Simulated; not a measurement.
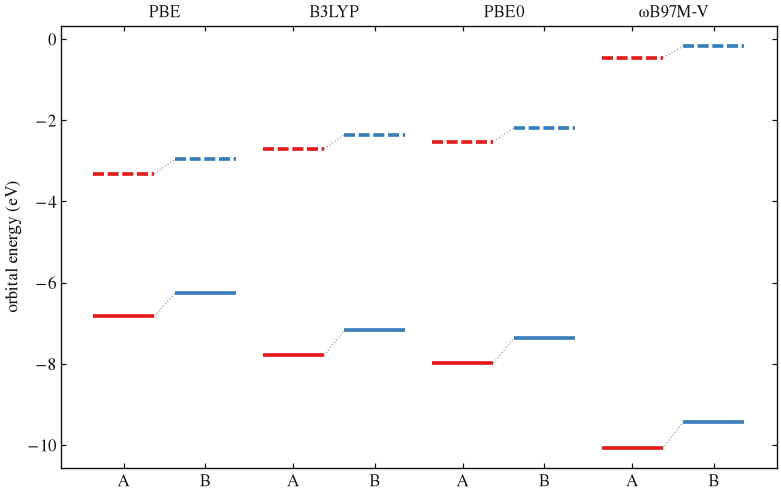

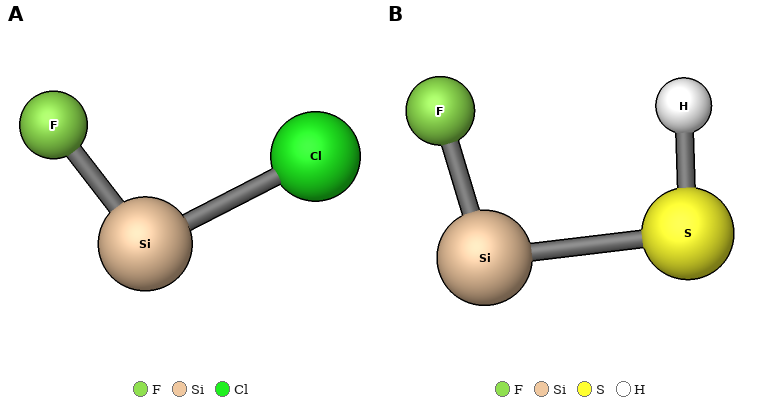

One change: A, SiClF (SMILES F[Si]Cl), becomes B, SiHSF (SMILES F[Si]S). Cl on Si is replaced by SH. HOMO (solid) and LUMO (dashed) computed in def2-TZVPP at PBE0-D4/def2-TZVP geometries, both minima by their frequencies, gas phase.

Question: What does the change do to HOMO and LUMO?

Answer: PBE: the HOMO rises by 0.57 eV, the LUMO rises by 0.36 eV, and the separation goes from 3.51 to 3.30 eV. B3LYP: the HOMO rises by 0.61 eV, the LUMO rises by 0.35 eV, and the separation goes from 5.09 to 4.82 eV. PBE0: the HOMO rises by 0.61 eV, the LUMO rises by 0.33 eV, and the separation goes from 5.46 to 5.18 eV. ωB97M-V: the HOMO rises by 0.65 eV, the LUMO rises by 0.28 eV, and the separation goes from 9.62 to 9.25 eV.

Question: Do the functionals agree on the effect?

Answer: They agree on the direction for both levels; the HOMO shift lies between 0.57 and 0.65 eV and the LUMO shift between 0.28 and 0.36 eV, while the separations themselves differ by up to 6.1 eV between functionals.
